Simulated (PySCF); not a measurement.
## Electronic structure of C$_{2}$H$_{7}$NOSi (SMILES C=CO[SiH2]N) in real space

```yaml
atoms:
  - { symbol: C, position_ang: [1.8338, 0.6176, -0.0218] }
  - { symbol: C, position_ang: [1.4526, -0.5224, 0.5260] }
  - { symbol: O, position_ang: [0.2505, -1.1055, 0.4042] }
  - { symbol: Si, position_ang: [-1.0988, -0.7199, -0.4246] }
  - { symbol: N, position_ang: [-1.6562, 0.8403, 0.0555] }
  - { symbol: H, position_ang: [2.8244, 1.0004, 0.1362] }
  - { symbol: H, position_ang: [1.1635, 1.1905, -0.6371] }
  - { symbol: H, position_ang: [2.1179, -1.1088, 1.1522] }
  - { symbol: H, position_ang: [-0.8789, -0.6021, -1.8648] }
  - { symbol: H, position_ang: [-1.8955, -1.8811, -0.0367] }
  - { symbol: H, position_ang: [-2.5067, 1.1981, -0.3459] }
  - { symbol: H, position_ang: [-1.6055, 1.0922, 1.0308] }
```

Geometry: GFN2-xTB.

The calculation used CAM-B3LYP/def2-SVPD, SCF density, gas phase in PySCF.

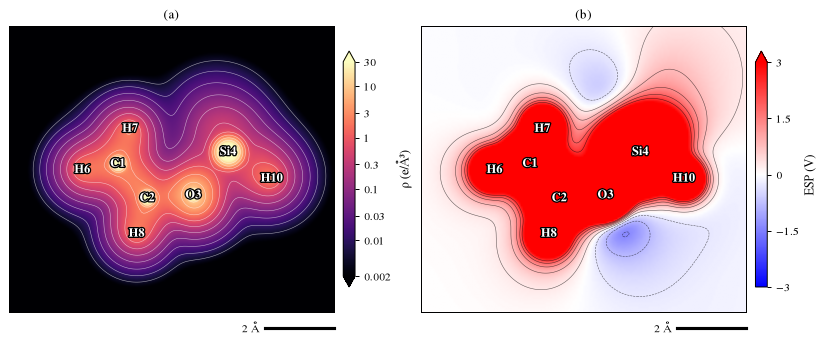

Figure 1. (a) electron density; (b) electrostatic potential on the plane of atoms C2, C1 and H7.

> What do the fields say about this system?

The section cuts through C, O, Si and H sites.
C–C (1.32 Å): ρ is about 2.4 e/Å³ halfway.
C–O (1.34 Å): ρ at the midpoint is about 2.4 e/Å³.
Si–O (1.63 Å): the density is about 1.1 e/Å³ at the midpoint.
C–H (1.07 Å): the density is about 2 e/Å³ at the midpoint.
Si–H (1.46 Å): ρ is about 0.82 e/Å³ halfway.
In this plane, outside the dense part of the molecule, the potential is most negative (−1.4 V) near O3.

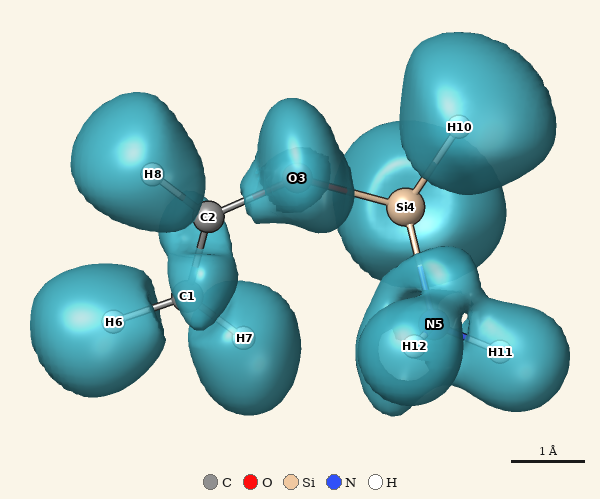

Figure 2. Isosurface of the electron localisation function at 0.75 (cyan), seen at a tilt. Core shells and regions of very low density are left out.

> Where are the electrons localised?

The ELF exceeds this value in one region between bonded C–C atoms (shared pairs), five regions around hydrogen nuclei, one region on O in which the atom's valence shell and bonds are merged and one joined region spread over several atoms (H, N), in which their bonds and any lone pairs are merged. Along the contacts the grid gives the following. C–C (1.32 Å): the ELF peaks at about 0.95 between the atoms (a multiple bond). C–O (1.34 Å): the ELF peaks at about 0.90 between the atoms; a shared but strongly polarised pair.

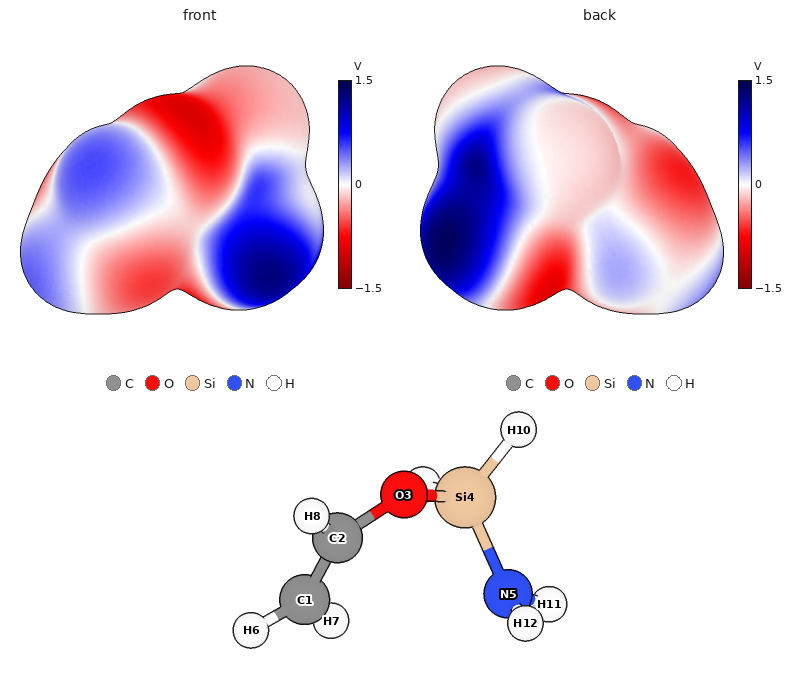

Figure 3. The molecular electrostatic potential painted on the density surface at 0.001 e/bohr³, seen from the front and from behind; red is negative and blue positive. The bare structure is drawn below in the same view.

> Describe the electrostatic potential map.

The most negative region (about −0.9 V) lies over O3, the most positive (about +1.4 V) over H11.

The TDDFT CAM-B3LYP/def2-SVPD run behind this (12 atoms in its input) needed 38 s of wall time on one thread of Arm Neoverse N1, with a peak memory of 0.72 GiB. The host was shared with other jobs.
